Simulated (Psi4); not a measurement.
# SiF3 (trifluorosilyl): USVWN5/aug-cc-pVDZ

What is the energy change on altering one bond length of SiF3 (trifluorosilyl) at USVWN5/aug-cc-pVDZ? 

Program for the calculation: Psi4 1.11.

### Step 1. The structure to begin with

The species is SiF3 (4 atoms), meant as a doublet with charge 0. As SMILES, `F[Si](F)F`. The shape is that of a PBE0-D4/def2-TZVP optimisation.

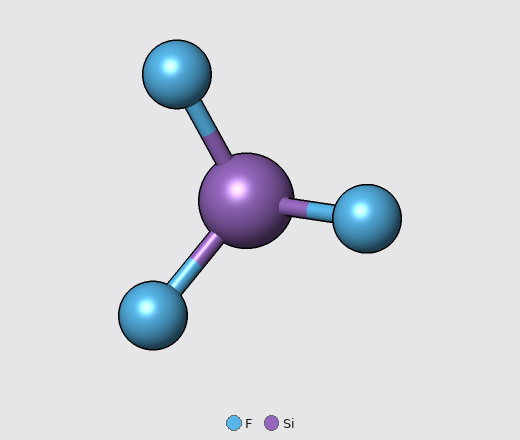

Viewed from a chosen angle; fluorine blue, silicon purple.

### Step 2. The energy at USVWN5/aug-cc-pVDZ

File f3si.xyz:

```xyz
4
F3Si
F      0.784850    -0.507040     1.151700
Si    -0.282750     0.213060     0.234280
F     -0.994260    -0.892250    -0.644340
F      0.492160     1.186230    -0.741640
```

File run.py:

```python
import psi4

psi4.set_memory('1600 MB')
psi4.set_num_threads(1)
psi4.set_output_file('output.dat', False)

with open('f3si.xyz') as f:
    atoms = ''.join(f.readlines()[2:])
m = psi4.geometry('0 2\n' + atoms + 'symmetry c1')

psi4.set_options({
    'basis': 'aug-cc-pVDZ',
    'reference': 'uks',
    'puream': True,
    'e_convergence': 1e-09,
    'd_convergence': 1e-08,
    'scf_type': 'pk',
    'dft_radial_points': 99,
    'dft_spherical_points': 590,
    'maxiter': 100,
})

E, wfn = psi4.energy("scf", dft_functional={"name": "SVWN5", "x_functionals": {"LDA_X": {}}, "c_functionals": {"LDA_C_VWN": {}}}, return_wfn=True)
psi4.oeprop(wfn, "MULLIKEN_CHARGES", "MAYER_INDICES", "WIBERG_LOWDIN_INDICES", title="SCF")
print(f'scf energy: {E:.10f} Eh')
for k, v in sorted(psi4.core.scalar_variables().items()):
    print(f'{k:45s} {v:18.10f}')
```

Run with:

```
python run.py
```

output.dat:

```text
[...]
  Running in c1 symmetry.
[...]
  Nuclear repulsion =  176.798451223300987
[...]
  Multiplicity = 2
[...]
  Nalpha       = 21
  Nbeta        = 20
[...]
    Number of basis functions: 96
[...]
   @UKS iter   1:  -585.99418985705699   -1.98927e-01   6.68666e-03 ADIIS/DIIS
[...]
   @UKS iter  10:  -586.12816682847188   -1.31877e-11   3.16961e-09 DIIS
[...]
   @S^2 Observed:                7.507565210E-01
[...]
    Orbital Energies [Eh]
    ---------------------
    Alpha Occupied:
       1A    -65.276677     2A    -24.146982     3A    -24.146967
       4A    -24.146960     5A     -5.161303     6A     -3.603894
       7A     -3.603893     8A     -3.602884     9A     -1.148515
      10A     -1.119854    11A     -1.119833    12A     -0.557632
      13A     -0.488065    14A     -0.488050    15A     -0.457138
      16A     -0.430416    17A     -0.430410    18A     -0.407445
      19A     -0.407426    20A     -0.391025    21A     -0.242665
    Alpha Virtual:
      22A     -0.019707    23A     -0.019678    24A     -0.006417
      25A      0.014787    26A      0.053792    27A      0.053808
[...]
  @UKS Final Energy:  -586.12816682847188
   => Energetics <=
    Nuclear Repulsion Energy =            176.7984512233009866
    One-Electron Energy =               -1169.9118999956112930
    Two-Electron Energy =                 456.2571517612206549
    DFT Exchange-Correlation Energy =     -49.2718698173821039
    Empirical Dispersion Energy =           0.0000000000000000
    VV10 Nonlocal Energy =                  0.0000000000000000
    Total Energy =                       -586.1281668284718762
[...]
 Multipole Moments:
 ------------------------------------------------------------------------------------
     Multipole            Electronic (a.u.)      Nuclear  (a.u.)        Total (a.u.)
 ------------------------------------------------------------------------------------
 L = 1.  Multiply by 2.5417464519 to convert [e a0] to [Debye]
 Dipole X            :          0.0792265           -0.3567990           -0.2775725
 Dipole Y            :         -0.0598776            0.2688580            0.2089804
 Dipole Z            :         -0.0657757            0.2956353            0.2298596
 Magnitude           :                                                    0.4165990
[...]
  Mulliken Charges: (a.u.)
   Center  Symbol    Alpha    Beta     Spin     Total
       1     F     4.72640  4.72908 -0.00268 -0.45548
       2    SI     6.82082  5.81277  1.00805  1.36641
       3     F     4.72638  4.72907 -0.00269 -0.45545
       4     F     4.72641  4.72908 -0.00268 -0.45549
   Total alpha = 21.00000, Total beta = 20.00000, Total charge =  0.00000
  Mayer Bond Indices:
  Total Bond Index:
  Irrep: 1 Size: 4 x 4
[...]
```

Standard output:

```text
scf energy: -586.1281668285 Eh
CURRENT ENERGY                                   -586.1281668285
CURRENT REFERENCE ENERGY                         -586.1281668285
DD SOLVATION ENERGY                                 0.0000000000
DFT FUNCTIONAL TOTAL ENERGY                      -586.1281668285
DFT TOTAL ENERGY                                 -586.1281668285
DFT VV10 ENERGY                                     0.0000000000
DFT XC ENERGY                                     -49.2718698174
GRID ELECTRONS ALPHA                               20.9999989213
GRID ELECTRONS BETA                                19.9999989345
GRID ELECTRONS TOTAL                               40.9999978558
NUCLEAR REPULSION ENERGY                          176.7984512233
ONE-ELECTRON ENERGY                             -1169.9118999956
PCM POLARIZATION ENERGY                             0.0000000000
PE ENERGY                                           0.0000000000
SCF ITERATION ENERGY                             -586.1281668285
SCF ITERATIONS                                     10.0000000000
SCF TOTAL ENERGY                                 -586.1281668285
TWO-ELECTRON ENERGY                               456.2571517612
XC GRID RADIAL POINTS                              99.0000000000
XC GRID SPHERICAL POINTS                          590.0000000000
XC GRID TOTAL POINTS                           228401.0000000000
```

Run time: 17 s. Hardware: 1 thread of Intel Xeon Platinum 8259CL at 2.50GHz (Skylake/Cascade Lake), shared host; peak memory 0.6 GiB.

### Step 3. The distorted shape at the same level

File calc.dat:

```
memory 1600 mb

molecule geom {
  0 2
  F
  Si 1 r2
  F 2 r3 1 a3
  F 2 r4 3 a4 1 d4

  r2 = 1.8183
  r3 = 1.581117
  a3 = 107.93279
  r4 = 1.581128
  a4 = 107.92824
  d4 = 116.38705
  symmetry c1
}

set {
  basis                aug-cc-pVDZ
  reference            uks
  puream               true
  e_convergence        1e-09
  d_convergence        1e-08
  scf_type             pk
  dft_radial_points    99
  dft_spherical_points 590
  maxiter              100
}

E, wfn = energy('scf', dft_functional={"name": "SVWN5", "x_functionals": {"LDA_X": {}}, "c_functionals": {"LDA_C_VWN": {}}}, return_wfn=True)
oeprop(wfn, 'MAYER_INDICES', 'LOWDIN_CHARGES', 'WIBERG_LOWDIN_INDICES')
```

Run with:

```
psi4 -i calc.dat -o calc.out -n 1
```

calc.out:

```text
[...]
  Running in c1 symmetry.
[...]
  Nuclear repulsion =  168.918873944080616
[...]
  Multiplicity = 2
[...]
  Nalpha       = 21
  Nbeta        = 20
[...]
    Number of basis functions: 96
[...]
   @UKS iter   1:  -585.98268146674866   -3.39421e-01   6.58164e-03 DIIS/ADIIS
[...]
   @UKS iter  12:  -586.11591864906279   -1.47793e-12   4.05384e-09 DIIS
[...]
   @S^2 Observed:                7.508674664E-01
[...]
    Orbital Energies [Eh]
    ---------------------
    Alpha Occupied:
       1A    -65.296578     2A    -24.161261     3A    -24.161242
       4A    -24.116730     5A     -5.176200     6A     -3.619380
       7A     -3.618527     8A     -3.618240     9A     -1.152755
      10A     -1.132585    11A     -1.059708    12A     -0.560668
      13A     -0.495445    14A     -0.469196    15A     -0.458453
      16A     -0.427623    17A     -0.423229    18A     -0.415015
      19A     -0.368826    20A     -0.363356    21A     -0.260695
    Alpha Virtual:
      22A     -0.043967    23A     -0.031391    24A     -0.021083
      25A      0.011448    26A      0.043026    27A      0.049136
[...]
  @UKS Final Energy:  -586.11591864906279
   => Energetics <=
    Nuclear Repulsion Energy =            168.9188739440806160
    One-Electron Energy =               -1154.2623100436330787
    Two-Electron Energy =                 448.4085577495607140
    DFT Exchange-Correlation Energy =     -49.1810402990710358
    Empirical Dispersion Energy =           0.0000000000000000
    VV10 Nonlocal Energy =                  0.0000000000000000
    Total Energy =                       -586.1159186490627917
[...]
 Multipole Moments:
 ------------------------------------------------------------------------------------
     Multipole            Electronic (a.u.)      Nuclear  (a.u.)        Total (a.u.)
 ------------------------------------------------------------------------------------
 L = 1.  Multiply by 2.5417464519 to convert [e a0] to [Debye]
 Dipole X            :         -0.1024862            0.4251358            0.3226496
 Dipole Y            :         -0.0636562            0.2635390            0.1998828
 Dipole Z            :          0.3234725            0.2666461            0.5901186
 Magnitude           :                                                    0.7016380
[...]
```

Run time: 19 s. Hardware: 1 thread of Intel Xeon Platinum 8259CL at 2.50GHz (Skylake/Cascade Lake), shared host; peak memory 0.61 GiB.

### Step 4. Summary of results

At USVWN5/aug-cc-pVDZ:

| quantity | value |
| --- | --- |
| first shape: total energy | -586.12817 Eh |
| first shape: dipole moment | 1.06 D |
| first shape: HOMO energy (highest over α and β) | -6.60 eV |
| first shape: LUMO energy (lowest over α and β) | -5.06 eV |
| first shape: ⟨S²⟩ | 0.751 |
| distorted shape: total energy | -586.11592 Eh |
| distorted shape: dipole moment | 1.78 D |
| distorted shape: HOMO energy (highest over α and β) | -7.09 eV |
| distorted shape: LUMO energy (lowest over α and β) | -5.65 eV |
| distorted shape: ⟨S²⟩ | 0.751 |
| energy change with the F1–Si2 bond stretched from 1.581 to 1.818 Å | 0.333 eV |

What this shows: With the F1–Si2 bond stretched from 1.581 to 1.818 Å the energy rises by 0.33 eV (7.7 kcal/mol). The first shape isn't relaxed at this level, so the change isn't measured from a minimum. Mulliken charges (first shape) run from -0.46 on F4 to +1.37 on Si2; in a basis this large or diffuse they mean little.
